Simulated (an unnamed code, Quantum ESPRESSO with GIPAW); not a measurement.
# The ²⁹Si spectrum of amorphous Hf₃Si₈O₂₂

Amorphous hafnium silicate of composition Hf₃Si₈O₂₂, as a cell of 33 atoms that classical molecular dynamics quenched from the melt and PBE relaxed. Before the relaxation Zr was replaced by Hf. GIPAW shieldings (PBE, Quantum ESPRESSO) of its 8 Si atoms became shifts by a line fitted to 11 measured values of crystals (zero: tetramethylsilane), with a scatter of 1.4 ppm. The spectrum is drawn for fast spinning at 9.4 T, each atom's line broadened by 4 ppm.

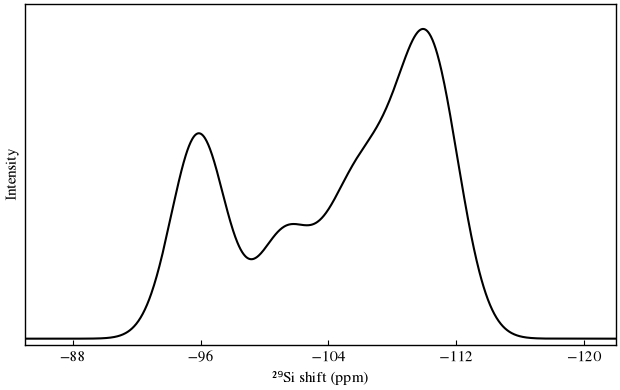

The isotropic shifts run from −95.8 to −111.2 ppm. No two atoms of a glass have quite the same surroundings, which spreads their shifts into a band. Its humps here come from there being just 8 atoms.

Unless a measurement is named, the values are calculated.

Measured cost of this study's runs, whether or not they are used above (PBE, Hf3Si8O22, 33 atoms, k-mesh 2×2×2), on shared hosts:

| program | run | cutoff | hardware | wall time |
| --- | --- | --- | --- | --- |
| unnamed code | cell relaxation | 420 eV | 4 threads of Arm Neoverse V1 | 2.5 min |
| unnamed code | SCF and fields at the nuclei | 420 eV | 4 threads of Arm Neoverse V1 | 22 s |

Each time is that of one step. Some steps read the files of earlier runs, which need not all be listed here.

[This study's Quantum ESPRESSO runs used a patched development version (8.0dev).]
